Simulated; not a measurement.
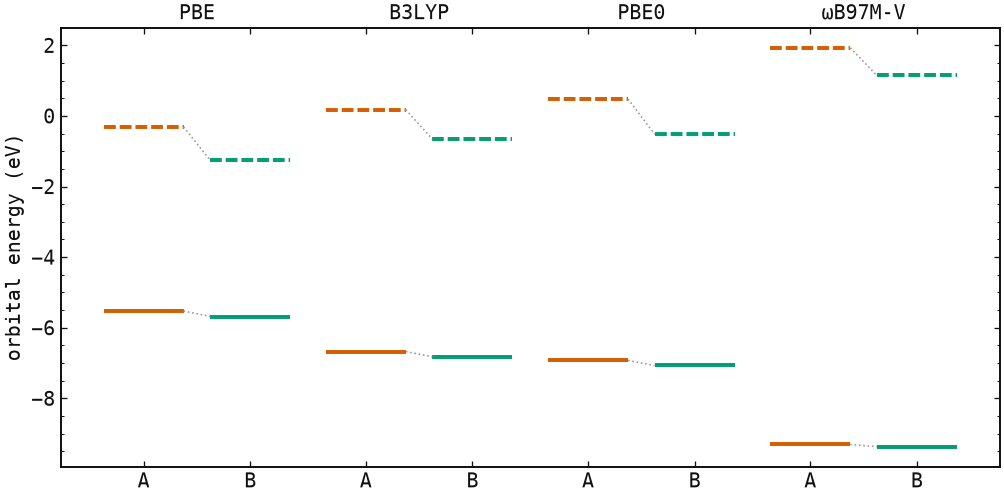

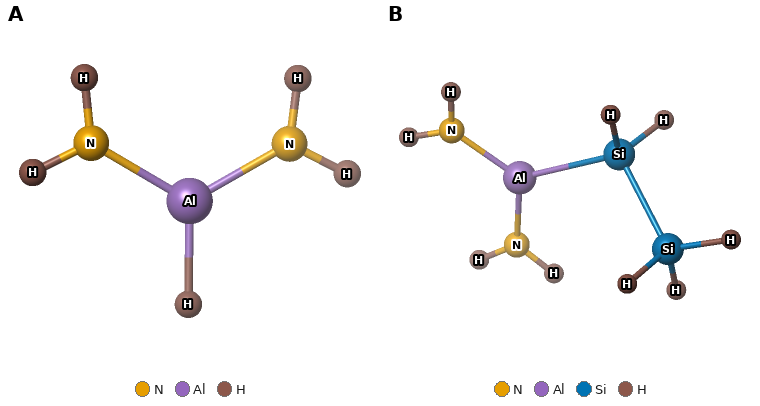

One change: A, AlN₂H₅ (SMILES [NH2][AlH][NH2]), becomes B, AlSi₂N₂H₉ (SMILES [NH2][Al]([NH2])[SiH2][SiH3]). H on Al is replaced by Si₂H₅. HOMO (solid) and LUMO (dashed) computed in def2-TZVPP at PBE0-D4/def2-TZVP geometries, both minima by their frequencies, gas phase. Empty levels above zero depend strongly on the basis.

**What does the change do to HOMO and LUMO?**

PBE: the HOMO falls by 0.16 eV, the LUMO falls by 0.94 eV, and the separation goes from 5.22 to 4.43 eV. B3LYP: the HOMO falls by 0.14 eV, the LUMO falls by 0.84 eV, and the separation goes from 6.85 to 6.16 eV. PBE0: the HOMO falls by 0.14 eV, the LUMO falls by 1.00 eV, and the separation goes from 7.41 to 6.55 eV. ωB97M-V: the HOMO falls by 0.06 eV, the LUMO falls by 0.78 eV, and the separation goes from 11.24 to 10.52 eV.

**Do the functionals agree on the effect?**

They agree on the direction for both levels; the HOMO shift lies between −0.16 and −0.06 eV and the LUMO shift between −1.00 and −0.78 eV, while the separations themselves differ by up to 6.1 eV between functionals.

Caveats: one conformer of each flexible molecule.
